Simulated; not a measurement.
# Layer-resolved density of states of Pb(310)

The density of states of Pb(310), projected onto the atoms of each layer (LDA, 12 × 8 k-points in the plane). Symbols along the top name the layers, the dashed line is the Fermi level. The brightest or darkest 1 % of values share one colour.

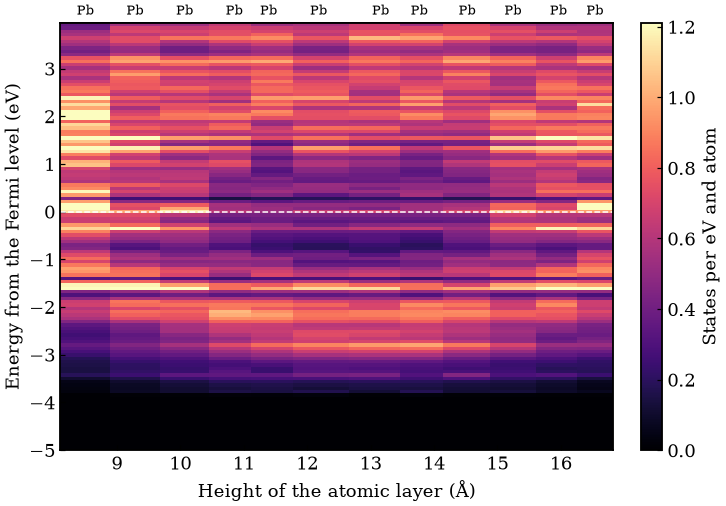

Within 1 eV of the Fermi level the lowest layer holds 0.82 states per eV and atom, the topmost 0.69 and the middle one 0.40. Of the filled states down to −5 eV, those at the surface spread less (root-mean-square width 0.90 eV) than those in the middle (0.97 eV), as atoms with fewer neighbours have narrower bands. Near the lower face the layers keep the bulk's spacing, near the upper one they are relaxed. Spin–orbit coupling is left out.

Unless a measurement is named, the values are calculated.

The run (SCF and DOS, LDA, Pb, 12 atoms, k-mesh 12×8×1, cutoff 420 eV) took 1.9 min on 4 threads of Intel Xeon Platinum 8488C (Sapphire Rapids), shared host.
